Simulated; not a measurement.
# How the Co(0001) surface relaxes

A slab of four planes of Co, cut to show its Co(0001) face. The atoms were relaxed with PBE. Deeper planes are drawn paler.

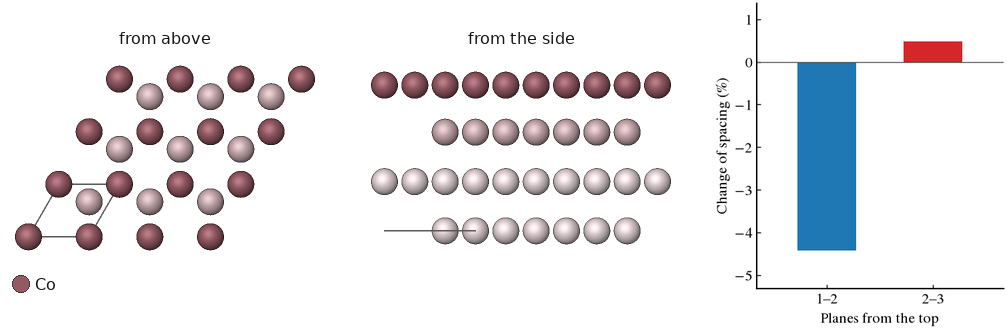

Before relaxing, all planes stood 2.036 Å apart, as in the crystal. The two lowest planes were held in place. The outermost spacing shrinks to 1.945 Å, by 4.4 %, and the one below it grows by 0.5 %. A surface atom has nine nearest neighbours, an atom inside the crystal twelve. On many metal surfaces this lack draws the outermost plane inward. The slab is thin and keeps the crystal's measured lattice constant in the plane, not the one that PBE would give, so the percentages describe this slab better than a thick crystal.

Cost of the run (relaxation of atoms, PBE, spin-polarised, Co, 4 atoms, k-mesh 12×12×1, cutoff 420 eV): 37 s of wall time on 4 threads of Intel Xeon Platinum 8375C at 2.90GHz (Ice Lake), shared host.
